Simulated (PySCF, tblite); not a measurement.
# C₅H₆BrO radical: geometry, infrared bands and EPR parameters

What infrared bands and EPR parameters should C₅H₆BrO radical (`C[CH]/C=C(\Br)C=O`) show?

Programs: tblite 0.8.0 and PySCF 2.14.0, with density-fitted response routines of our own. Each step states its level of theory. These are calculated values for one molecule in the gas phase, unless marked as measured. Atoms count from 0, in the outputs and in this text.

## Step 1: The molecule as given

13 atoms, charge 0, multiplicity 2; geometry from: force field or distance geometry start.

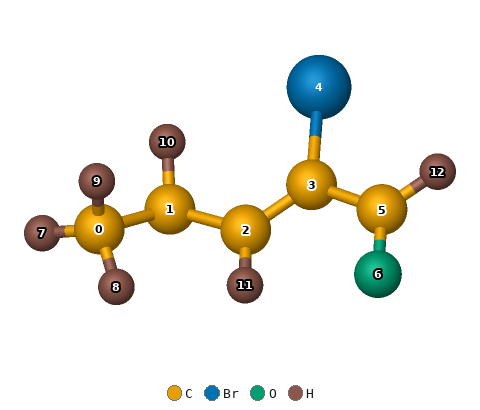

The starting geometry (carbon amber, bromine blue, oxygen teal, hydrogen brown), atoms numbered.

## Step 2: Relaxing the molecule with GFN2-xTB

Job settings and geometry (Å):

```
{"job": {"kind": "relax", "xc": "GFN2-xTB", "basis": "xTB"}, "charge": 0, "multiplicity": 2}
C     -2.149700    -0.411700    -0.204300
C     -1.147700     0.744100    -0.247200
C      0.204500     0.079200    -0.381500
C      1.267500     0.507500     0.261200
Br     1.233900     1.961900     1.466000
C      2.533000    -0.194800     0.069100
O      2.572400    -1.171300    -0.724700
H     -3.162700    -0.042200    -0.403500
H     -1.790900    -1.163900    -0.956300
H     -2.066300    -0.931600     0.796100
H     -1.221600     1.258200     0.744900
H      0.286500    -0.773000    -1.053600
H      3.436800     0.138000     0.616100
```

Launch:

```console
$ OMP_NUM_THREADS=1 python probes_run.py task.json out
```

One launch serves the whole session: the jobs run in the order shown.

The log of the run:

```text
step      E/eV     max force
  0    -592.43155    5.262
  1    -593.06803    3.362
  2    -593.36239    2.970
  3    -593.56952    0.805
  4    -593.65103    0.896
  5    -593.70692    0.935
  6    -593.76630    0.748
  7    -593.80814    0.586
  8    -593.84544    0.543
  9    -593.87330    0.401
 10    -593.89262    0.274
 11    -593.90424    0.319
 12    -593.91476    0.286
 13    -593.92380    0.234
 14    -593.93144    0.260
 15    -593.93985    0.329
 16    -593.94986    0.355
 17    -593.96242    0.330
 18    -593.97887    0.310
 19    -593.99832    0.386
 20    -594.01686    0.359
 21    -594.03002    0.266
 22    -594.03818    0.226
 23    -594.04519    0.243
 24    -594.05233    0.234
 25    -594.05871    0.187
 26    -594.06400    0.211
 27    -594.06789    0.175
 28    -594.07070    0.135
 29    -594.07342    0.171
 30    -594.07631    0.161
 31    -594.07843    0.117
 32    -594.07950    0.112
 33    -594.08024    0.088
 34    -594.08107    0.078
 35    -594.08230    0.090
 36    -594.08311    0.086
 37    -594.08381    0.080
 38    -594.08437    0.074
 39    -594.08514    0.072
 40    -594.08618    0.087
 41    -594.08746    0.095
 42    -594.08858    0.075
 43    -594.08932    0.059
 44    -594.08984    0.048
 45    -594.09021    0.039
 46    -594.09042    0.029
 47    -594.09055    0.027
 48    -594.09067    0.025
 49    -594.09078    0.024
 50    -594.09087    0.027
 51    -594.09094    0.027
 52    -594.09102    0.026
 53    -594.09114    0.029
 54    -594.09135    0.035
 55    -594.09167    0.044
 56    -594.09208    0.053
 57    -594.09255    0.056
 58    -594.09307    0.057
 59    -594.09368    0.060
 60    -594.09435    0.066
 61    -594.09492    0.068
 62    -594.09533    0.060
 63    -594.09546    0.068
 64    -594.09570    0.040
 65    -594.09584    0.032
 66    -594.09606    0.030
 67    -594.09615    0.036
 68    -594.09627    0.033
 69    -594.09636    0.025
 70    -594.09645    0.026
 71    -594.09653    0.030
 72    -594.09663    0.027
 73    -594.09676    0.030
 74    -594.09692    0.032
 75    -594.09708    0.031
 76    -594.09722    0.028
 77    -594.09734    0.019
 78    -594.09741    0.019
 79    -594.09745    0.017
 80    -594.09749    0.019
 81    -594.09754    0.020
 82    -594.09759    0.018
 83    -594.09764    0.016
 84    -594.09767    0.017
 85    -594.09771    0.015
 86    -594.09773    0.009
```

Step by step: (not every step is listed)

```csv
step,energy from step 0 (eV),largest force (eV/Å)
0,0.0000,5.2624
1,-0.6365,3.3625
2,-0.9308,2.9704
3,-1.1380,0.8050
4,-1.2195,0.8961
5,-1.2754,0.9346
6,-1.3347,0.7478
7,-1.3766,0.5859
8,-1.4139,0.5425
15,-1.5083,0.3293
22,-1.6066,0.2259
29,-1.6419,0.1715
36,-1.6516,0.0860
43,-1.6578,0.0594
50,-1.6593,0.0273
57,-1.6610,0.0557
64,-1.6641,0.0404
71,-1.6650,0.0304
78,-1.6659,0.0194
81,-1.6660,0.0201
82,-1.6660,0.0180
83,-1.6661,0.0164
84,-1.6661,0.0170
85,-1.6662,0.0146
86,-1.6662,0.0091
```

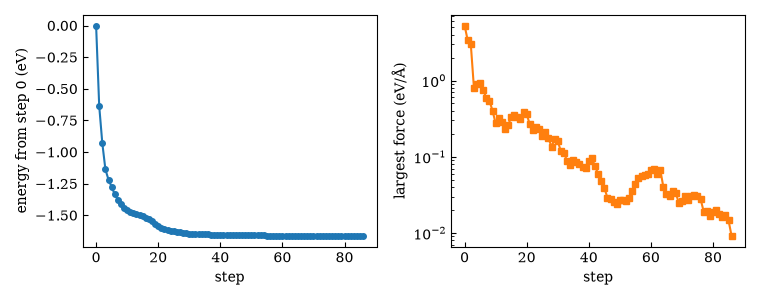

Energy and largest force along the relaxation.

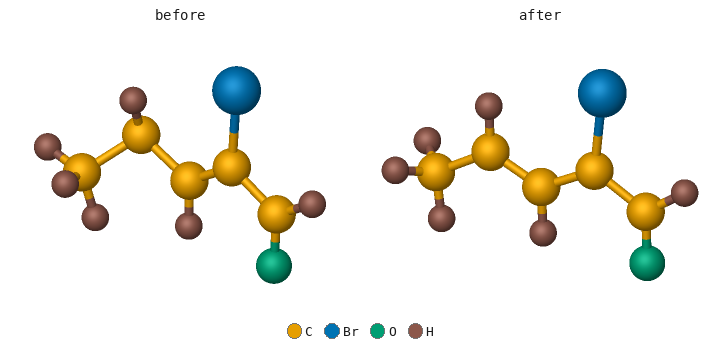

The geometry before (left) and after (right).

Distances of close pairs at the start and the end, largest changes first:

```
  bond  before (Å)  after (Å)  change (Å)
 C1–C2       1.513      1.356      -0.157
 C2–C3       1.314      1.402      +0.088
 C0–C1       1.530      1.477      -0.053
 C5–O6       1.259      1.216      -0.043
 C0–H9       1.131      1.091      -0.039
C1–H10       1.120      1.082      -0.037
 C0–H8       1.123      1.087      -0.036
 C3–C5       1.460      1.437      -0.023
```

The end geometry stands in the next job.

## Step 3: Infrared spectrum with GFN2-xTB

Job settings and geometry (Å):

```
{"job": {"kind": "ir", "xc": "GFN2-xTB", "basis": "xTB"}, "charge": 0, "multiplicity": 2}
C     -2.283947    -0.413392    -0.271811
C     -1.061974     0.258208     0.216445
C      0.195274    -0.133308    -0.106434
C      1.394018     0.457881     0.318121
Br     1.397210     1.958157     1.453293
C      2.679859    -0.041964    -0.084123
O      2.834012    -1.001952    -0.814051
H     -2.906700     0.294976    -0.820643
H     -2.047761    -1.256089    -0.916273
H     -2.880004    -0.762515     0.572804
H     -1.207757     1.109788     0.868626
H      0.343439    -0.986673    -0.758564
H      3.539942     0.517370     0.324883
```

The log of the run:

```text
mode    cm-1     km/mol
  1     107.3      0.13
  2     116.9      0.99
  3     140.6      2.31
  4     171.5     14.54
  5     190.4      2.54
  6     201.3      7.19
  7     319.8      3.38
  8     375.6      7.61
  9     392.6      0.20
 10     538.2     11.17
 11     730.7     24.48
 12     744.7      1.00
 13     889.9      1.16
 14     946.4     16.21
 15     961.5     40.91
 16     993.6      5.85
 17    1101.1     22.95
 18    1145.7     40.65
 19    1225.8     22.55
 20    1266.4      7.19
 21    1346.6     83.13
 22    1381.6     16.74
 23    1390.5     44.03
 24    1447.4      8.81
 25    1457.8     37.45
 26    1559.1    106.86
 27    1654.4    286.91
 28    2799.6     94.19
 29    2977.8      6.90
 30    2999.9      6.25
 31    3046.6      1.70
 32    3049.2      3.55
 33    3067.5     42.48
```

Which atoms move in the most intense modes:

```
cm⁻¹  km/mol                               atoms
 962    40.9  H8 20 %, C0 17 %, H7 16 %, H9 16 %
1146    40.6  C1 30 %, H8 19 %, C0 18 %, C3 12 %
1347    83.1           C3 39 %, C2 15 %, C5 13 %
1390    44.0  H9 27 %, H7 27 %, C0 18 %, H8 13 %
1559   106.9                    C1 45 %, C2 37 %
1654   286.9                    C5 58 %, O6 39 %
2800    94.2                            H12 94 %
3068    42.5         H10 69 %, H8 12 %, H11 11 %
```

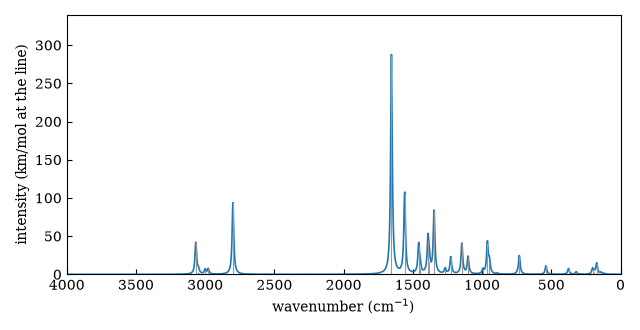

The infrared spectrum from these modes, unscaled. Lines are broadened to a width of 14 cm⁻¹ (Lorentzian).

## Step 4: g tensor and hyperfine couplings: B3LYP/def2-TZVP-core+pcH-1

The job, as its differences from that of step 3:

```diff
@@ -1,2 +1,2 @@
-{"job": {"kind": "ir", "xc": "GFN2-xTB", "basis": "xTB"}, "charge": 0, "multiplicity": 2}
+{"job": {"kind": "epr", "basis": "pcH-1"}, "charge": 0, "multiplicity": 2}
 C     -2.283947    -0.413392    -0.271811
```

Method: UKS B3LYP, def2-TZVP-core on Br, pcH-1 on C H O, non-relativistic, mean-field spin-orbit, GIAO.

The log of the run:

```text
UKS, coarse grid
  cycle   1  E = -2843.34796142  |g| = 1.68e+00
  cycle   2  E = -2841.49287581  |g| = 2.03e+00
  cycle   3  E = -2842.76414449  |g| = 1.36e+00
  cycle   4  E = -2843.48608611  |g| = 3.18e-01
  cycle   5  E = -2843.50706295  |g| = 2.30e-01
  cycle   6  E = -2843.53679762  |g| = 4.02e-02
  cycle   7  E = -2843.53753781  |g| = 2.95e-02
  cycle   8  E = -2843.53799416  |g| = 1.07e-02
  cycle   9  E = -2843.53810721  |g| = 6.23e-03
  cycle  10  E = -2843.53814795  |g| = 1.68e-03
  cycle  11  E = -2843.53815016  |g| = 8.85e-04
UKS, final grid
  cycle   1  E = -2843.53813710  |g| = 1.01e-03
  cycle   2  E = -2843.53813668  |g| = 1.59e-03
  cycle   3  E = -2843.53813750  |g| = 3.37e-04
  cycle   4  E = -2843.53813755  |g| = 1.16e-04
  cycle   5  E = -2843.53813757  |g| = 8.84e-05
  cycle   6  E = -2843.53813757  |g| = 2.59e-05
E = -2843.53813757 Eh   <S^2> = 0.7735 (exact 0.7500)
g shifts (ppm)      1          2          3
  rmc          -197       -197       -197
  gc            -17         37         38
  oz_so       -1785      14319      19538
  total       -1999      14161      19381
hyperfine (MHz)  atom isotope    a_iso     a_fc   dipolar eigenvalues
    0   13C     -15.69     -15.71     -1.55      0.27      1.28
    1   13C      37.98      38.10    -36.22    -35.36     71.58
    2   13C     -36.37     -36.51    -21.28      8.01     13.27
    3   13C      58.41      56.65    -45.16    -43.52     88.68
    4  79Br       5.97       8.53    -89.33    -50.53    139.87
    5   13C     -25.49     -25.47     -6.56      0.85      5.71
    6   17O     -15.47     -15.46    -69.69     34.63     35.06
    7    1H      57.56      57.55     -2.80     -1.72      4.52
    8    1H       1.14       1.14     -1.97     -1.91      3.88
    9    1H      57.35      57.35     -2.81     -1.72      4.53
   10    1H     -28.58     -28.58    -14.36     -1.88     16.24
   11    1H       8.69       8.66     -4.85     -1.87      6.71
   12    1H      -2.14      -2.19     -3.74     -2.08      5.82
```

Wall time 3 min (1 thread of Arm Neoverse V1, shared host); peak memory 1.2 GiB.

Principal g values 2.00032, 2.01648, 2.02170; g(iso) = 2.01283, against 2.00232 for a free electron.

Mean a(iso) over the nuclei that a row names, and the largest dipolar term of the row (other rows stand at the frozen geometry):

| nuclei | isotope | a(iso) (MHz) | a(iso) (G, at g = 2.0023) | largest dipolar term (MHz) |
| --- | --- | --- | --- | --- |
| C3 | 13C | 58.4 | 20.8 | 88.7 |
| H7, H8, H9 | 1H | 38.7 | 13.8 | 4.5 |
| C1 | 13C | 38.0 | 13.6 | 71.6 |
| C2 | 13C | -36.4 | -13.0 | -21.3 |
| H10 | 1H | -28.6 | -10.2 | 16.2 |
| C5 | 13C | -25.5 | -9.1 | -6.6 |
| C0 | 13C | -15.7 | -5.6 | -1.5 |
| O6 | 17O | -15.5 | -5.5 | -69.7 |
| H11 | 1H | 8.7 | 3.1 | 6.7 |
| Br4 | 79Br | 6.0 | 2.1 | 139.9 |
| H12 | 1H | -2.1 | -0.8 | 5.8 |

Mulliken spin populations:

C0 -0.04; C1 0.46; C2 -0.19; C3 0.53; Br4 0.05; C5 -0.06; O6 0.22; H7 0.02; H8 0.00; H9 0.02; H10 -0.02; H11 0.01; H12 0.00

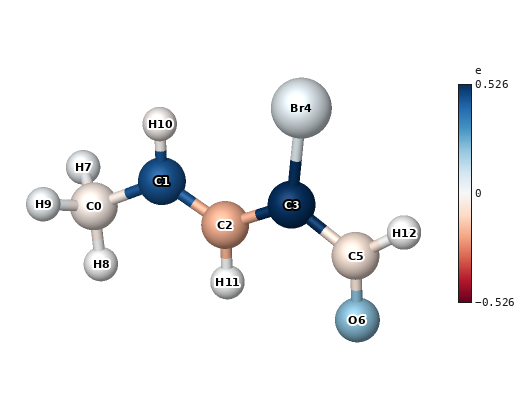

Mulliken spin populations, as colours on the atoms.

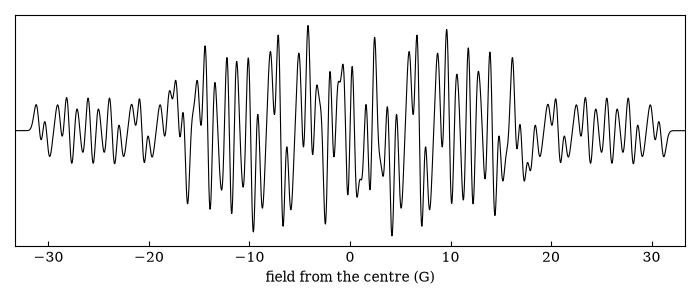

First-order isotropic spectrum (first derivative, main isotopes with spin only, couplings over 0.8 MHz, Gaussian width 0.3 G; couplings of the frozen geometry, rotation of groups not averaged beyond the rows shown).

The fields below are evaluated on a grid from the run's orbitals.

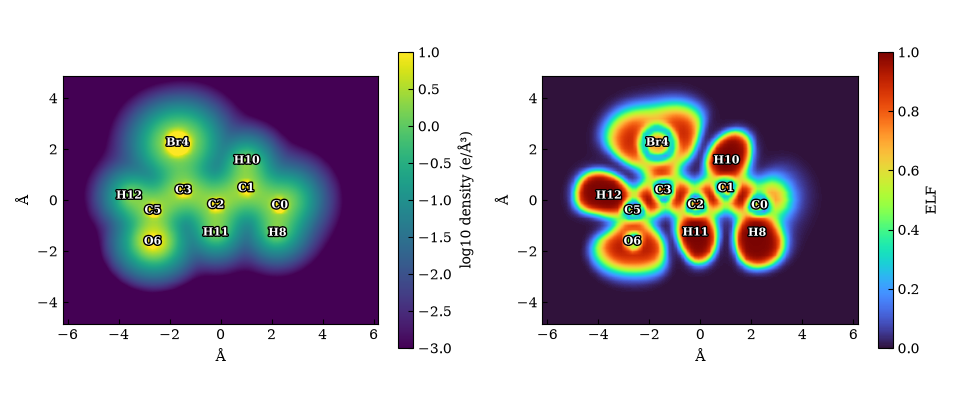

Density (left) and ELF (right) in a plane through or near 11 of the atoms.

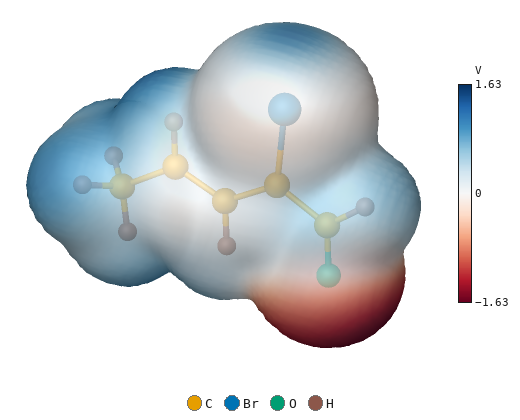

Electrostatic potential on the surface of density 0.002 e/bohr³; red is low, blue high. It runs from -1.63 V near O6 to 1.05 V near H10.

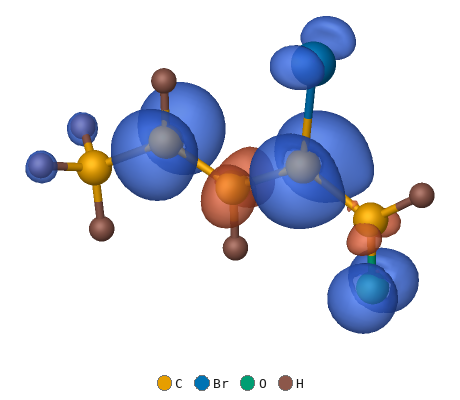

Spin density at ±0.03 e/Å³ (alpha excess blue, beta excess red).

## Step 5: What came out

| quantity | value |
| --- | --- |
| strongest single infrared mode (GFN2-xTB) | 1654 cm⁻¹, 287 km/mol |
| zero-point energy (GFN2-xTB) | 58.2 kcal/mol |
| g(iso) (B3LYP) | 2.01283 |
| ⟨S²⟩ | 0.774 (exact 0.75) |
| largest a(iso) (averaged by class) | 13C on C3, 58.4 MHz |
| potential on the surface of density 0.002 e/bohr³, 1st and 99th percentile | -1.63 V and 1.05 V |

In words: Over 86 steps the energy fell by 1.666 eV; of the close pairs, C1–C2 changed most, 1.513 to 1.356 Å. No mode is imaginary among the 33: a minimum at this level. The strongest single mode, at 1654 cm⁻¹, moves mainly C5 and O6. Unscaled tight-binding wavenumbers are off by several per cent, some by more. Its intensities can rank the bands wrongly. The largest spin populations lie on C3 (0.53 e), C1 (0.46 e). The isotropic g lies 10.5 ppt above the free-electron value. The hyperfine terms hold no scalar relativity, which the heavier nuclei need. These values are for one conformer; the search (at its own cheap level) found 2 more, at 0.00, 1.67 kcal/mol (those within 0.05 may be mirror or relabelled copies), and measured spectra average over such forms.
